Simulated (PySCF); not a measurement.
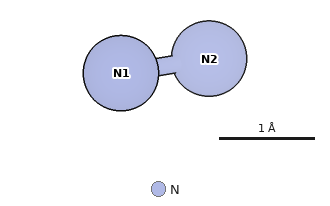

Figure 1. The structure (ball-and-stick view, seen at a tilt; atoms are numbered from 1 in the order of the input).

**N$_{2}$: excited-state calculation**

N$_{2}$, computed with ADC(2)/Sapporo-DZP, RHF (PySCF 2.14.0).

The geometry was optimised with HF/def2-SVP.

### Input (run.py)
```python
from pyscf import gto, scf, adc

mol = gto.M(
    atom=[
    ('N', (0.457126, -0.077159, 0.204059)),
    ('N', (-0.472477, 0.139727, -0.286546)),
],
    verbose=4,
    max_memory=1860,
    spin=0,
    charge=0,
    basis='sapporo-dzp',
)

mf = scf.RHF(mol)
mf.kernel()

myadc = adc.ADC(mf, frozen=2)
myadc.method = 'adc(2)'

myadc.method_type = 'ee'
e, vec, osc, x = myadc.kernel(nroots=5)

roots = e * 27.211386
print('root  energy (eV)  strength')
for i, (w, f) in enumerate(zip(roots, osc), 1):
    print('%3d %10.4f %10.5f' % (i, w, f))
```

Command:
```bash
OMP_NUM_THREADS=1 python run.py
```

### The program's output
```
PySCF version 2.14.0

[INPUT] num. atoms = 2
[INPUT] num. electrons = 14
[INPUT] charge = 0
[INPUT] spin (= nelec alpha-beta = 2S) = 0
[INPUT] symmetry False subgroup None
[INPUT] Mole.unit = angstrom
[INPUT] Symbol           X                Y                Z      unit          X                Y                Z       unit  Magmom
[INPUT]  1 N      0.457126000000  -0.077159000000   0.204059000000 AA    0.863842944418  -0.145809378045   0.385615623253 Bohr   0.0
[INPUT]  2 N     -0.472477000000   0.139727000000  -0.286546000000 AA   -0.892852130156   0.264045762207  -0.541493462090 Bohr   0.0

nuclear repulsion = 24.1596619402917
number of shells = 12
number of NR pGTOs = 62
number of NR cGTOs = 28
basis = sapporo-dzp
ecp = {}

******** <class 'pyscf.scf.hf.RHF'> ********
method = RHF
initial guess = minao
damping factor = 0
level_shift factor = 0
DIIS = <class 'pyscf.scf.diis.CDIIS'>
diis_start_cycle = 1
diis_space = 8
diis_damp = 0
SCF conv_tol = 1e-09
SCF conv_tol_grad = None
SCF max_cycles = 50
direct_scf = True
direct_scf_tol = 1e-13
Set gradient conv threshold to 3.16228e-05
Initial guess from minao.
init E= -109.069437214198
  HOMO = -0.387713804943236  LUMO = 0.0790560440555994  gap/eV = 12.70145
cycle= 1 E= -108.935094210367  delta_E= 0.134  |g|= 0.261  |ddm|= 1.79
  HOMO = -0.654422988203611  LUMO = 0.156241026798052  gap/eV = 22.05929
cycle= 2 E= -108.951404784911  delta_E= -0.0163  |g|= 0.0605  |ddm|= 0.227
  HOMO = -0.614753794248575  LUMO = 0.192291949557949  gap/eV = 21.96083
cycle= 3 E= -108.952335357015  delta_E= -0.000931  |g|= 0.0129  |ddm|= 0.0517
  HOMO = -0.618159466163661  LUMO = 0.18984424346084  gap/eV = 21.98690
cycle= 4 E= -108.952393086966  delta_E= -5.77e-05  |g|= 0.000893  |ddm|= 0.0188
  HOMO = -0.618005770551897  LUMO = 0.190037881716098  gap/eV = 21.98799
cycle= 5 E= -108.952393308565  delta_E= -2.22e-07  |g|= 0.000106  |ddm|= 0.00153
  HOMO = -0.618012452208745  LUMO = 0.190022957932119  gap/eV = 21.98776
cycle= 6 E= -108.952393313029  delta_E= -4.46e-09  |g|= 1.87e-05  |ddm|= 0.000162
  HOMO = -0.618007087004241  LUMO = 0.190026453392938  gap/eV = 21.98771
cycle= 7 E= -108.952393313192  delta_E= -1.63e-10  |g|= 1.78e-06  |ddm|= 6.44e-05
  HOMO = -0.618007203287761  LUMO = 0.190026167090704  gap/eV = 21.98771
Extra cycle  E= -108.952393313193  delta_E= -7.96e-13  |g|= 4.7e-07  |ddm|= 4.36e-06
converged SCF energy = -108.952393313193

******** <class 'pyscf.adc.radc.RADC'> ********
******** ADC Orbital Information ********
Number of Frozen Occupied Orbitals: 2
Number of Frozen Virtual Orbitals: 0
Number of Active Occupied Orbitals: 5
Number of Active Virtual Orbitals: 21
*****************************************
Reference correlation energy (doubles): -0.30541813
MP2 correlation energy of reference state (a.u.) = -0.30541813

******** <class 'pyscf.adc.radc_ee.RADCEE'> ********
max_space = 12
max_cycle = 50
conv_tol = 1e-08

*************************************************************
        ADC calculation summary (singlet states only)
*************************************************************
adc(2) root 0  |  Energy (Eh) =   0.3722995409  |  Energy (eV) =  10.13078652  |  Osc. strength = 0.00000000  |  conv = True
adc(2) root 1  |  Energy (Eh) =   0.3722995409  |  Energy (eV) =  10.13078652  |  Osc. strength = 0.00000000  |  conv = True
adc(2) root 2  |  Energy (Eh) =   0.4039643693  |  Energy (eV) =  10.99243039  |  Osc. strength = 0.00000000  |  conv = True
adc(2) root 3  |  Energy (Eh) =   0.4240981656  |  Energy (eV) =  11.54029889  |  Osc. strength = 0.00000000  |  conv = True
adc(2) root 4  |  Energy (Eh) =   0.4240981712  |  Energy (eV) =  11.54029905  |  Osc. strength = 0.00000000  |  conv = True
root  energy (eV)  strength
  1    10.1308    0.00000
  2    10.1308    0.00000
  3    10.9924    0.00000
  4    11.5403    0.00000
  5    11.5403    0.00000
```

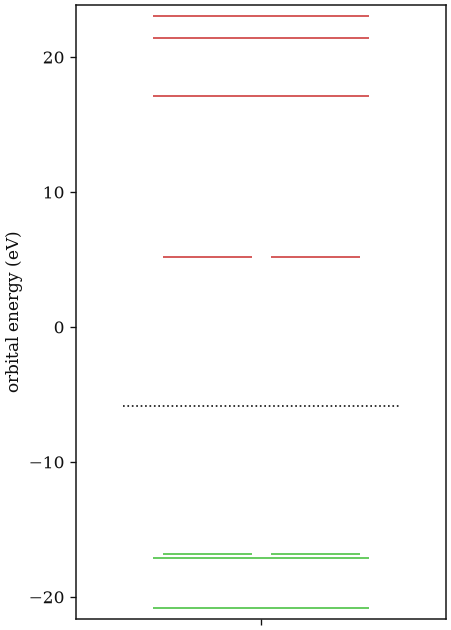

Figure 2. Orbital energies near the frontier (SCF reference); the dotted line parts filled from empty levels, and levels within 0.02 eV of each other stand side by side. Highest filled −16.82 eV, lowest empty 5.17 eV, 21.99 eV apart.

### Key numbers

| quantity | value |
| --- | --- |
| outcome | converged |
| SCF energy | −108.952393 hartree |
| correlation energy | −0.305418 hartree |
| basis functions | 28 |
| HOMO of the SCF reference | −16.82 eV |
| LUMO of the SCF reference | 5.17 eV |
| lowest excitation | 10.13 eV |
| hardware | 1 thread of Intel Xeon @ 2.50GHz (Skylake/Cascade Lake), 189 GiB of memory available, shared host |
| wall time | 4.2 s |
| peak memory | 0.13 GiB |
